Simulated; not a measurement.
# CuAs: one candidate of a structure search, part 2 of 3

Aim: relax a trial structure of CuAs and see where it ends.

DFT PBE, scalar-relativistic, plane waves, PAW. The steps go on from the part before.

**3. Rough relaxation on the coarse mesh**

File input.yaml:

```yaml
crystal:
  lattice:
    - [3.76956522, 0.0, 0.0]
    - [-1.88478261, 3.26453924, 0.0]
    - [0.0, 0.0, 12.0626087]
  atoms:
    - { symbol: Cu, position: [0.0, 0.0, 0.75] }
    - { symbol: Cu, position: [0.0, 0.0, 0.25] }
    - { symbol: As, position: [0.33333333, 0.66666667, 0.87] }
    - { symbol: As, position: [0.66666667, 0.33333333, 0.13] }
basis:
  ecutwfc: 420
kpoints:
  mp_grid: { grid: [6, 6, 2] }
hamiltonian:
  xc: pbe
scf:
  occupations: { method: gaussian, width: 0.1 }
  lower_state_search: "off"
output:
  forces: true
  stress: true
  eigenvalues: true
relax:
  adjacent_minimum: "off"
  f_tol: 0.04
  max_steps: 70
  cell: { stress_tol: 0.4 }
```

Command:

```console
dft run input.yaml --threads 1 --pin off --max-ram 2048MiB --backend cpu --events-out ev --progress --plain --runs-dir out
```

The program printed:

```text
Warning: RAYON_NUM_THREADS=1 ignored (pool sized by the plan → 1); use --threads N
Engine: dft, aarch64-unknown-linux-gnu
Pseudopotentials: kind: paw
Pseudopotential: Cu, paw, valence charge 19, recommended cutoff 420 eV (normal), Cu.paw
Pseudopotential: As, paw, valence charge 15, recommended cutoff 420 eV (normal), As.paw
Functional definition: PBE
  parameter kappa = 0.804
  parameter beta = 0.06672455060314922
  exchange = pbe_x(kappa = kappa, mu = beta*pi^2/3)
  correlation = pbe_c(beta = beta)
Crystal: 4 atoms, lattice volume = 148.441 Å³
Basis set: ecut = 420 eV, 2909 PW (Γ), exchange–correlation on 54×54×162 points (8 copies of the dense FFT grid, shifted against one another)
Bands: 41, of which v1, the nominal top of the filled ones, is band 34 counted from 1 (33 counted from 0)
Symmetry: 12 space group operations
Space group: P-3m1 (ITA 164), of the structure as read, at distance tolerance 5.3e-5 Å
k-points: 14 of 72
Non-local potential: Cu, projectors of the file, l = 0: 3, l = 1: 2, l = 2: 3, l = 3: 1
Non-local potential: As, projectors of the file, l = 0: 2, l = 1: 2, l = 2: 3, l = 3: 1
PAW form: soft (Blöchl's): semilocal exchange-correlation on the pseudo side does not see the compensation charge
PAW one-centre angular grid: Cu, 590 points (default); XC on 64 Gauss nodes
PAW one-centre angular grid: As, 590 points (default); XC on 64 Gauss nodes
Initial density: superposition of atomic densities (neutral atoms: chi_scale 0, normalization atom), corrected by the library's trained network
Initial wavefunctions: pseudopotential atomic-orbital guess
Functional: x = pbe(κ = 0.804, μ = 0.2195149727645171), c = pbe(β = 0.06672455060314922)
SCF iter   1: F=—  HF=-22958.831516 eV  |F-HF|=—  |Δ(HF+E_count)|=         —  Δρ=2.46e-3  dr2=7.70e-2  ethr=1.77e-3  ⟨swp⟩=6.8  Hψ=2187  notcnv=0
preconditioner: auto → LDOS  [insulator: Δε(μ)=0.268 eV  Ē_g=6.405 eV  σ=0.100 eV  W_gap=0.69  n_scr=38 (ndim 8)  ℏωp=17.2 eV  f_vac=0.315  D(μ)=2.05/eV (n_scr^D=6)  ε∞_Penn≈8.2  β→1.0]
SCF iter   2: F=—  HF=-22958.828043 eV  |F-HF|=—  |Δ(HF+E_count)|=   3.47e-3  Δρ=3.05e-3  dr2=2.22e-2  ethr=1.13e-4  ⟨swp⟩=2.2  Hψ=939  notcnv=0  defer=25
SCF iter   3: F=—  HF=-22958.825851 eV  |F-HF|=—  |Δ(HF+E_count)|=   2.19e-3  Δρ=3.05e-3  dr2=8.32e-3  ethr=3.26e-5  ⟨swp⟩=2.0  Hψ=801  notcnv=0  defer=25
SCF iter   4: F=—  HF=-22958.824283 eV  |F-HF|=—  |Δ(HF+E_count)|=   1.57e-3  Δρ=2.10e-4  dr2=1.80e-4  ethr=1.22e-5  ⟨swp⟩=2.0  Hψ=734  notcnv=0  defer=25
SCF iter   5: F=—  HF=-22958.824293 eV  |F-HF|=—  |Δ(HF+E_count)|=   9.46e-6  Δρ=5.76e-5  dr2=4.62e-6  ethr=2.65e-7  ⟨swp⟩=2.0  Hψ=646  notcnv=0  defer=25
SCF iter   6: F=—  HF=-22958.824298 eV  |F-HF|=—  |Δ(HF+E_count)|=   5.05e-6  Δρ=3.32e-5  dr2=1.20e-6  ethr=6.79e-9  ⟨swp⟩=2.1  Hψ=970  notcnv=0  defer=24
SCF iter   7: F=—  HF=-22958.824298 eV  |F-HF|=—  |Δ(HF+E_count)|=   6.00e-8  Δρ=1.16e-5  dr2=1.75e-7  ethr=1.77e-9  ⟨swp⟩=2.3  Hψ=879  notcnv=0  defer=24
iter 8 did not close the SCF: its close was put off until two iterations running show no level that it waits for move by more than its bar (scf_convergence_deferred on its scf_iter line)
SCF iter   8: F=-22958.824298 eV  HF=-22958.824298 eV  |F-HF|=8.73e-11  |Δ(HF+E_count)|=   1.51e-8  Δρ=1.91e-6  dr2=3.89e-9  ethr=1.47e-10  ⟨swp⟩=8.9  Hψ=2233  notcnv=0
iter 9 did not close the SCF: its close was put off until two iterations running show no level that it waits for move by more than its bar (scf_convergence_deferred on its scf_iter line)
SCF iter   9: F=-22958.824298 eV  HF=-22958.824298 eV  |F-HF|=2.91e-11  |Δ(HF+E_count)|=   2.95e-9  Δρ=2.96e-7  dr2=9.91e-11  ethr=5.72e-12  ⟨swp⟩=2.0  Hψ=1636  notcnv=0
SCF iter  10: F=-22958.824298 eV  HF=-22958.824298 eV  |F-HF|=7.28e-12  |Δ(HF+E_count)|=  9.09e-11  Δρ=1.05e-7  dr2=1.31e-11  ethr=1.00e-12  ⟨swp⟩=1.0  Hψ=1219  notcnv=0
SCF 1 converged in 10 iterations: F = -22958.824298 eV  dr2 = 1.31e-11
relax step   1: F+E_penalty+E_count = -22958.82429801 eV  Δ(F+E_penalty+E_count) = +0.000e0 eV  max|allowed force component| = 1.716e0 eV/Å  Δτ_max = 0.0000 Å  P = -7.488 GPa  Ω = 148.441 Å³  (10 SCF iters, dr2 threshold 1.00e-7 eV, accepted)
Crystal: 4 atoms, lattice volume = 131.174 Å³
Basis set: ecut = 420 eV, 2529 PW (Γ), exchange–correlation on 54×54×162 points (8 copies of the dense FFT grid, shifted against one another)
Initial density: handed on by an earlier stage of this run
Initial wavefunctions: those handed on with the density
SCF iter   1: F=—  HF=-22960.425758 eV  |F-HF|=—  |Δ(HF+E_count)|=         —  Δρ=5.78e-2  dr2=3.59e0  ethr=3.10e-3  ⟨swp⟩=7.1  Hψ=2339  notcnv=0
preconditioner: auto → LDOS  [insulator: Δε(μ)=0.363 eV  Ē_g=6.971 eV  σ=0.100 eV  W_gap=0.63  n_scr=38 (ndim 8)  ℏωp=18.3 eV  f_vac=0.327  D(μ)=2.14/eV (n_scr^D=6)  ε∞_Penn≈7.9  β→1.0]
SCF iter   2: F=—  HF=-22960.336934 eV  |F-HF|=—  |Δ(HF+E_count)|=   8.88e-2  Δρ=4.65e-2  dr2=1.51e0  ethr=3.10e-3  ⟨swp⟩=2.0  Hψ=1198  notcnv=0  defer=34
SCF iter   3: F=—  HF=-22959.977855 eV  |F-HF|=—  |Δ(HF+E_count)|=   3.59e-1  Δρ=4.50e-3  dr2=3.10e-2  ethr=2.22e-3  ⟨swp⟩=2.1  Hψ=936  notcnv=0  defer=34
SCF iter   4: F=—  HF=-22959.986817 eV  |F-HF|=—  |Δ(HF+E_count)|=   8.96e-3  Δρ=1.96e-3  dr2=2.59e-3  ethr=4.57e-5  ⟨swp⟩=2.1  Hψ=783  notcnv=0  defer=34
SCF iter   5: F=—  HF=-22959.988931 eV  |F-HF|=—  |Δ(HF+E_count)|=   2.11e-3  Δρ=3.11e-4  dr2=8.74e-5  ethr=3.81e-6  ⟨swp⟩=3.0  Hψ=1157  notcnv=0  defer=34
SCF iter   6: F=—  HF=-22959.988970 eV  |F-HF|=—  |Δ(HF+E_count)|=   3.96e-5  Δρ=6.79e-5  dr2=4.89e-6  ethr=1.29e-7  ⟨swp⟩=2.0  Hψ=936  notcnv=0  defer=34
SCF iter   7: F=—  HF=-22959.988980 eV  |F-HF|=—  |Δ(HF+E_count)|=   1.02e-5  Δρ=1.52e-5  dr2=1.02e-6  ethr=5.88e-10  ⟨swp⟩=10.7  Hψ=2749  notcnv=0
iter 8 did not close the SCF: its close was put off until two iterations running show no level that it waits for move by more than its bar (scf_convergence_deferred on its scf_iter line)
SCF iter   8: F=-22959.988980 eV  HF=-22959.988981 eV  |F-HF|=4.29e-8  |Δ(HF+E_count)|=   5.71e-8  Δρ=7.57e-6  dr2=1.11e-7  ethr=5.88e-10  ⟨swp⟩=5.1  Hψ=2192  notcnv=0
SCF iter   9: F=-22959.988981 eV  HF=-22959.988981 eV  |F-HF|=1.83e-9  |Δ(HF+E_count)|=   2.69e-8  Δρ=2.08e-6  dr2=6.82e-9  ethr=1.63e-10  ⟨swp⟩=3.4  Hψ=1888  notcnv=0
SCF 2 converged in 9 iterations: F = -22959.988981 eV  dr2 = 6.82e-9
relax step   2: F+E_penalty+E_count = -22959.98898057 eV  Δ(F+E_penalty+E_count) = -1.165e0 eV  max|allowed force component| = 5.049e-1 eV/Å  Δτ_max = 0.1771 Å  P = -3.072 GPa  Ω = 131.174 Å³  energy of the carried Pulay correction = +2.682e-3 eV  (9 SCF iters, dr2 threshold 4.00e-7 eV, accepted)
Crystal: 4 atoms, lattice volume = 118.494 Å³
Basis set: ecut = 420 eV, 2307 PW (Γ), exchange–correlation on 54×54×162 points (8 copies of the dense FFT grid, shifted against one another)
SCF iter   1: F=—  HF=-22960.435070 eV  |F-HF|=—  |Δ(HF+E_count)|=         —  Δρ=5.02e-2  dr2=2.29e0  ethr=3.10e-3  ⟨swp⟩=6.6  Hψ=2475  notcnv=0
preconditioner: auto → LDOS  [insulator: Δε(μ)=0.522 eV  Ē_g=7.597 eV  σ=0.100 eV  W_gap=0.63  n_scr=38 (ndim 8)  ℏωp=19.3 eV  f_vac=0.344  D(μ)=2.07/eV (n_scr^D=6)  ε∞_Penn≈7.5  β→1.0]
SCF iter   2: F=—  HF=-22960.443020 eV  |F-HF|=—  |Δ(HF+E_count)|=   7.95e-3  Δρ=4.81e-2  dr2=1.51e0  ethr=3.10e-3  ⟨swp⟩=2.0  Hψ=1200  notcnv=0  defer=32
SCF iter   3: F=—  HF=-22960.090455 eV  |F-HF|=—  |Δ(HF+E_count)|=   3.53e-1  Δρ=4.05e-3  dr2=4.19e-2  ethr=2.22e-3  ⟨swp⟩=2.0  Hψ=931  notcnv=0  defer=34
SCF iter   4: F=—  HF=-22960.096269 eV  |F-HF|=—  |Δ(HF+E_count)|=   5.81e-3  Δρ=2.42e-3  dr2=3.68e-3  ethr=6.17e-5  ⟨swp⟩=2.0  Hψ=721  notcnv=0  defer=34
SCF iter   5: F=—  HF=-22960.097507 eV  |F-HF|=—  |Δ(HF+E_count)|=   1.24e-3  Δρ=6.16e-4  dr2=6.50e-4  ethr=5.42e-6  ⟨swp⟩=2.0  Hψ=814  notcnv=0  defer=34
SCF iter   6: F=—  HF=-22960.097510 eV  |F-HF|=—  |Δ(HF+E_count)|=   2.18e-6  Δρ=1.36e-4  dr2=1.59e-5  ethr=9.56e-7  ⟨swp⟩=2.8  Hψ=901  notcnv=0  defer=34
SCF iter   7: F=—  HF=-22960.097507 eV  |F-HF|=—  |Δ(HF+E_count)|=   3.08e-6  Δρ=3.39e-5  dr2=1.86e-6  ethr=2.33e-8  ⟨swp⟩=2.0  Hψ=936  notcnv=0  defer=34
iter 8 did not close the SCF: its close was put off until two iterations running show no level that it waits for move by more than its bar (scf_convergence_deferred on its scf_iter line)
SCF iter   8: F=-22960.097507 eV  HF=-22960.097507 eV  |F-HF|=8.28e-8  |Δ(HF+E_count)|=   7.98e-8  Δρ=1.18e-5  dr2=1.86e-7  ethr=5.88e-10  ⟨swp⟩=10.6  Hψ=2765  notcnv=0
iter 9 did not close the SCF: its close was put off until two iterations running show no level that it waits for move by more than its bar (scf_convergence_deferred on its scf_iter line)
SCF iter   9: F=-22960.097507 eV  HF=-22960.097507 eV  |F-HF|=4.87e-10  |Δ(HF+E_count)|=   1.78e-7  Δρ=2.19e-6  dr2=8.13e-9  ethr=2.74e-10  ⟨swp⟩=3.3  Hψ=2050  notcnv=0
SCF iter  10: F=-22960.097507 eV  HF=-22960.097507 eV  |F-HF|=4.37e-11  |Δ(HF+E_count)|=   4.80e-9  Δρ=4.87e-7  dr2=4.22e-10  ethr=1.20e-11  ⟨swp⟩=2.6  Hψ=1707  notcnv=0
SCF 3 converged in 10 iterations: F = -22960.097507 eV  dr2 = 4.22e-10
relax step   3: F+E_penalty+E_count = -22960.09750677 eV  Δ(F+E_penalty+E_count) = -1.085e-1 eV  max|allowed force component| = 4.742e-1 eV/Å  Δτ_max = 0.1951 Å  P = +1.922 GPa  Ω = 118.494 Å³  energy of the carried Pulay correction = +4.874e-3 eV  (10 SCF iters, dr2 threshold 4.00e-7 eV, accepted)
[... 12 lines left out ...]
relax step   4: F+E_penalty+E_count = -22960.12890996 eV  Δ(F+E_penalty+E_count) = -3.140e-2 eV  max|allowed force component| = 5.299e-2 eV/Å  Δτ_max = 0.0462 Å  P = -0.218 GPa  Ω = 121.976 Å³  energy of the carried Pulay correction = +4.252e-3 eV  (7 SCF iters, dr2 threshold 4.00e-7 eV, accepted)
[... 12 lines left out ...]
relax step   5: F+E_penalty+E_count = -22960.13220014 eV  Δ(F+E_penalty+E_count) = -3.290e-3 eV  max|allowed force component| = 3.292e-2 eV/Å  Δτ_max = 0.0338 Å  P = -0.088 GPa  Ω = 120.415 Å³  energy of the carried Pulay correction = +4.529e-3 eV  (7 SCF iters, dr2 threshold 1.75e-7 eV, accepted)
[... 19 lines left out ...]
relax step   6: F+E_penalty+E_count = -22960.14020788 eV  Δ(F+E_penalty+E_count) = -8.008e-3 eV  max|allowed force component| = 8.099e-2 eV/Å  Δτ_max = 0.1307 Å  P = +0.301 GPa  Ω = 114.461 Å³  energy of the carried Pulay correction = +5.616e-3 eV  (12 SCF iters, accepted)
[... 11 lines left out ...]
relax step   7: F+E_penalty+E_count = -22960.14123963 eV  Δ(F+E_penalty+E_count) = -1.032e-3 eV  max|allowed force component| = 4.081e-3 eV/Å  Δτ_max = 0.0208 Å  P = -0.004 GPa  Ω = 115.606 Å³  energy of the carried Pulay correction = +5.403e-3 eV  (7 SCF iters, dr2 threshold 4.00e-7 eV, accepted)
Basis set: ecut = 420 eV, 2259 PW (Γ), exchange–correlation on 48×48×160 points (8 copies of the dense FFT grid, shifted against one another)
Initial wavefunctions: pseudopotential atomic-orbital guess (no wavefunctions were taken with the density)
iter 1 solved again at ethr=2.25e-7 eV; its pass at ethr=3.10e-3 eV (dr2=1.53e-4 eV) is discarded
SCF iter   1: F=—  HF=-22960.135403 eV  |F-HF|=—  |Δ(HF+E_count)|=         —  Δρ=2.90e-4  dr2=2.16e-5  ethr=2.25e-7  ⟨swp⟩=3.6  Hψ=3498  notcnv=0
preconditioner: auto → LDOS  [insulator: Δε(μ)=0.494 eV  Ē_g=7.746 eV  σ=0.100 eV  W_gap=0.58  n_scr=38 (ndim 8)  ℏωp=19.5 eV  f_vac=0.321  D(μ)=1.91/eV (n_scr^D=6)  ε∞_Penn≈7.4  β→1.0]
SCF iter   2: F=—  HF=-22960.135600 eV  |F-HF|=—  |Δ(HF+E_count)|=   1.97e-4  Δρ=1.05e-3  dr2=9.15e-4  ethr=3.18e-8  ⟨swp⟩=3.0  Hψ=1139  notcnv=0  recentre
SCF iter   3: F=—  HF=-22960.135425 eV  |F-HF|=—  |Δ(HF+E_count)|=   1.75e-4  Δρ=1.11e-4  dr2=3.25e-5  ethr=3.18e-8  ⟨swp⟩=3.0  Hψ=1095  notcnv=0
SCF iter   4: F=—  HF=-22960.135429 eV  |F-HF|=—  |Δ(HF+E_count)|=   4.22e-6  Δρ=2.58e-4  dr2=5.06e-5  ethr=3.18e-8  ⟨swp⟩=2.0  Hψ=1048  notcnv=0
SCF iter   5: F=—  HF=-22960.135415 eV  |F-HF|=—  |Δ(HF+E_count)|=   1.37e-5  Δρ=2.43e-5  dr2=1.56e-6  ethr=3.18e-8  ⟨swp⟩=2.0  Hψ=768  notcnv=0
SCF iter   6: F=—  HF=-22960.135418 eV  |F-HF|=—  |Δ(HF+E_count)|=   2.76e-6  Δρ=2.73e-6  dr2=8.01e-9  ethr=2.30e-9  ⟨swp⟩=2.7  Hψ=936  notcnv=0
SCF iter   7: F=-22960.135418 eV  HF=-22960.135418 eV  |F-HF|=4.40e-10  |Δ(HF+E_count)|=   9.11e-9  Δρ=8.80e-7  dr2=1.33e-9  ethr=3.76e-12  ⟨swp⟩=5.9  Hψ=2465  notcnv=0
SCF 8 converged in 7 iterations: F = -22960.135418 eV  dr2 = 1.33e-9
relax step   8: F+E_penalty+E_count = -22960.13541815 eV  Δ(F+E_penalty+E_count) = +5.821e-3 eV  max|allowed force component| = 3.685e-3 eV/Å  Δτ_max = 0.0000 Å  P = -0.013 GPa  Ω = 115.606 Å³  stress off target by 1.78e-2 GPa  SCF on the basis re-selected at this cell (its energy is not comparable with the rows above)  (7 SCF iters)
basis re-selected at this cell: Δ(F+E_penalty+E_count) = +5.821e-3 eV, ΔP = -0.009 GPa vs the last step (what re-selecting the basis moved, of the pressure what is left beyond the Pulay correction that the steps carried, after the strain that the cell walked since its last selection, with what the two solves' SCF thresholds leave and, on support functions, any second-order correction that the steps lacked; it is no measure of the basis error at this ecutwfc). The dense FFT grid was sized anew with the basis: this SCF ran on 24×24×80 points, the steps before it on 27×27×81, so part of this shift can come from that change (see relax.cell in the input reference). This SCF's stress stands 1.78e-2 GPa from its target on what of the cell is left free (relax.cell.stress_tol is 4.00e-1 GPa) and its largest allowed force component is 3.68e-3 eV/Å (relax.f_tol is 4.00e-2 eV/Å): within both
SCF converged after 7 iterations
Free energy (F): -22960.135418 eV
Harris-Foulkes:  -22960.135418 eV  (|F-HF|=4.40e-10)
Internal energy: -22960.125868 eV  (E = F + TS)
E sigma→0 (E₀):  -22960.130643 eV
Entropy (-TS):   -0.009550 eV (-2.388 meV/atom)
Fermi energy:    5.529860 eV
--- Per-component energies (eV) ---
  E_band       = -1755.261305
  E_kinetic    = 801.426646
  E_local      = -23115.465685  (includes V_loc(G=0)·N_el)
  E_nonlocal   = -556.344180
  E_hartree    = 10972.853065
  E_xc         = -333.526888
  E_vxc        = -383.997732  (∫ρ·V_xc dr)
  E_paw        = -6999.736597  (= ΣΔE_a)
  E_vpaw       = -446.587658  (= ΣTr[D̂ρ^β])
  E_aug_tail   = 0.000571  (compensation charges beyond the density's cutoff)
  E_ewald      = -3729.332800
  E_smearing   = -0.009550  (= −TS)
  E_closure    = -0.000000  (closes the sum)
  Σ components = -22960.135418   (vs F -22960.135418, Δ=0.00e0)
--- Forces (eV/Å), atoms counted from 1 ---
  atom   1  Cu     0.00000000    -0.00000000    -0.00368455
  atom   2  Cu     0.00000000     0.00000000     0.00368455
  atom   3  As    -0.00000000     0.00000000     0.00320452
  atom   4  As    -0.00000000    -0.00000000    -0.00320452
  max |Σ_I F_I| component: 1.85e-17 eV/Å
--- Stress (GPa, compression-positive) ---
       -0.010270      -0.000000       0.000000
        0.000000      -0.010270      -0.000000
        0.000000      -0.000000      -0.017815
  P = ⅓ Tr σ = -0.0128 GPa (-0.128 kbar)
--- Band table (eV; the first three rows and the last of 14) ---
  k-point 0: bands = ["-107.2999", "-107.2999", "-64.6934", "-64.6934", "-64.6934", "-64.6934", "-64.6505", "-64.6505", "-30.1146", "-30.1146", "-30.1143", "-30.1143", "-30.0643", "-30.0643", "-30.0620", "-30.0620", "-30.0452", "-30.0443", "-7.0693", "-6.2994", "0.3133", "1.7478", "2.0484", "2.0484", "2.0565", "2.0565", "2.6084", "2.6084", "2.6111", "2.6111", "2.9277", "3.6625", "6.0443", "8.3457", "8.3457", "8.5503", "8.7230", "8.7230", "10.7486", "13.0366", "13.5709"]
  k-point 1: bands = ["-107.2999", "-107.2999", "-64.6934", "-64.6934", "-64.6934", "-64.6934", "-64.6505", "-64.6505", "-30.1146", "-30.1146", "-30.1143", "-30.1143", "-30.0643", "-30.0643", "-30.0620", "-30.0620", "-30.0452", "-30.0443", "-7.0692", "-6.2995", "0.3186", "1.7436", "2.0484", "2.0484", "2.0565", "2.0565", "2.6084", "2.6084", "2.6111", "2.6111", "2.9529", "3.5595", "6.5206", "7.7121", "8.3457", "8.3457", "8.7231", "8.7231", "11.6959", "13.0407", "13.2683"]
  k-point 2: bands = ["-107.2999", "-107.2999", "-64.6939", "-64.6939", "-64.6936", "-64.6936", "-64.6505", "-64.6505", "-30.1147", "-30.1143", "-30.1124", "-30.1120", "-30.0651", "-30.0646", "-30.0629", "-30.0620", "-30.0438", "-30.0431", "-6.6977", "-5.9554", "0.7026", "1.8153", "1.8568", "1.9782", "2.0817", "2.1021", "2.5309", "2.5402", "2.6187", "2.6213", "2.9657", "3.8300", "6.1933", "6.4781", "6.7858", "7.6262", "8.2103", "8.8127", "11.2693", "12.7858", "13.4578"]
  k-point 13: bands = ["-107.2998", "-107.2998", "-64.6949", "-64.6949", "-64.6948", "-64.6948", "-64.6503", "-64.6503", "-30.1101", "-30.1093", "-30.1092", "-30.1092", "-30.0675", "-30.0655", "-30.0655", "-30.0631", "-30.0390", "-30.0390", "-4.4582", "-4.4582", "1.0189", "1.0189", "1.1214", "1.7358", "2.3513", "2.3513", "2.4649", "2.4649", "2.8052", "2.8052", "2.8783", "2.9284", "3.9806", "3.9806", "5.5148", "5.5148", "8.3450", "9.0764", "10.3098", "10.3098", "13.0119"]
--- Relaxed structure (7 steps of the walk, 7 accepted, 1 SCFs on fresh bases) ---
  F+E_penalty+E_count = -22960.13541815 eV   max|allowed force component| = 3.685e-3 eV/Å   (the final SCF, on the basis selected at the relaxed cell)
  cell:  # Å, volume = 115.6064 Å³
    - [3.3943478912396574, -7.312721101111701e-34, -2.9707929473266282e-33]
    - [-1.6971739456198287, 2.939591503095682, 3.60002587053885e-32]
    - [-9.50653743082962e-33, 1.2753385599512967e-31, 11.586134584879344]
  atoms:
    - { symbol: Cu, position: [4.325173448294295e-33, 4.6311436156624196e-33, 0.768547863620836] }
    - { symbol: Cu, position: [-2.1080541190791897e-33, -4.9654512227378345e-33, 0.23145213637916406] }
    - { symbol: As, position: [0.3333333333333333, 0.6666666666666666, 0.8794469127139871] }
    - { symbol: As, position: [0.6666666666666666, 0.3333333333333333, 0.12055308728601251] }
```

Run time: 52 s. Hardware: 1 thread of Arm Neoverse V1, shared host; peak memory 0.43 GiB.

Relaxation path:

```
step  E - E(step 1) (eV/cell)  largest force component (eV/Å)  pressure (GPa)  volume (Å³)
   1                   0.0000                          1.7159           -7.49       148.44
   2                  -1.1647                          0.5049           -3.07       131.17
   3                  -1.2732                          0.4742            1.92       118.49
   4                  -1.3046                          0.0530           -0.22       121.98
   5                  -1.3079                          0.0329           -0.09       120.41
   6                  -1.3159                          0.0810            0.30       114.46
   7                  -1.3169                          0.0041            0.00       115.61
   8                  -1.3111                          0.0037           -0.01       115.61
```

Step 1 is the start. Step 8 repeats the geometry before it on a plane-wave basis chosen anew for that cell, so its energy need not be comparable with the rows above.

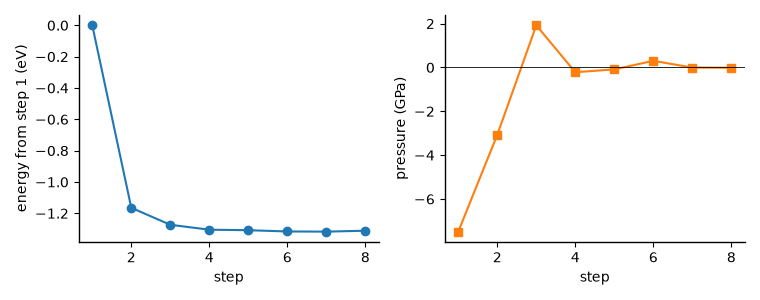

Energy and pressure along the relaxation.

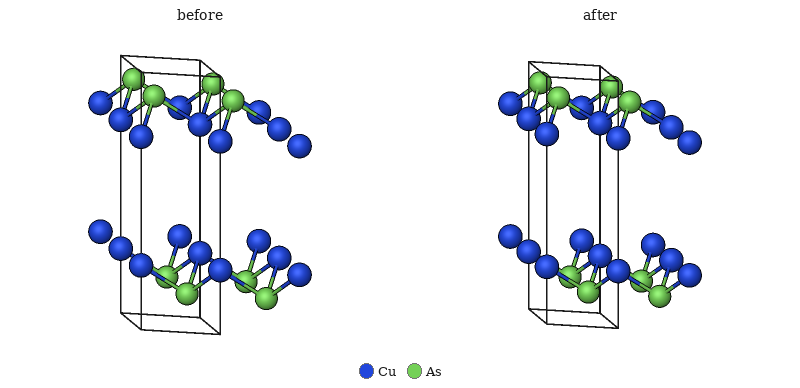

The structure before (left) and after (right) the relaxation, drawn at the same scale.

|  | before | after | change |
| --- | --- | --- | --- |
| a (Å) | 3.770 | 3.394 | -10.0 % |
| b (Å) | 3.770 | 3.394 | -10.0 % |
| c (Å) | 12.063 | 11.586 | -4.0 % |
| volume (Å³/atom) | 37.11 | 28.90 | -22.1 % |
| shortest distance (Å) | 2.614 | 2.343 | -10.3 % |
| space group (0.01 Å) | P-3m1 | P-3m1 | same |

The run keeps the 12 symmetry operations of the start, so it could not have lowered the symmetry.

(Continued in part 3 of 3.)
